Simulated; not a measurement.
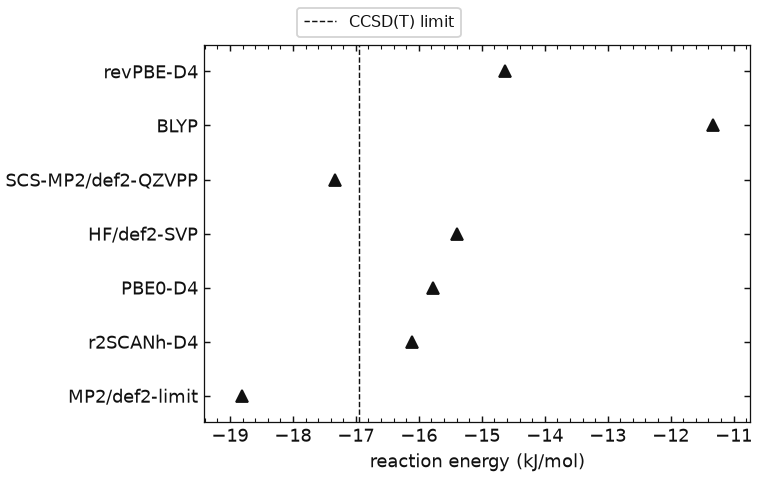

Electronic reaction energy of Ge₂H₆O ([OH][GeH2][GeH3]) + CH₅FGe ([CH3][GeH2][F]) → CH₈Ge₂ ([CH3][GeH2][GeH3]) + GeH₃OF ([OH][GeH2][F]) (SMILES in brackets) at several levels (functionals in def2-TZVPP unless a basis is named), isolated molecules at PBE0-D4 triple-zeta geometries, minima by their frequencies, no zero-point or thermal terms. The line is frozen-core CCSD(T) at the basis limit (MP2 extrapolated from triple and quadruple zeta, plus CCSD(T) less MP2 in a smaller set). No dispersion term is added to BLYP. The distance of SCS-MP2/def2-QZVPP and HF/def2-SVP to the limit includes basis error.

> What range do the values span, the line included?

From −18.8 kJ/mol (MP2/def2-limit) to −11.3 kJ/mol (BLYP).

> Give the values.

| level | kJ/mol | less CCSD(T) limit |
| --- | --- | --- |
| revPBE-D4 | −14.6 | 2.3 |
| BLYP | −11.3 | 5.6 |
| SCS-MP2/def2-QZVPP | −17.3 | −0.4 |
| HF/def2-SVP | −15.4 | 1.6 |
| PBE0-D4 | −15.8 | 1.2 |
| r2SCANh-D4 | −16.1 | 0.8 |
| MP2/def2-limit | −18.8 | −1.9 |
| CCSD(T) limit | −16.9 | 0.0 |

Caveats: no scalar relativity up to krypton; outer-core shells are correlated without core-valence functions, which makes the correlated values less sure.
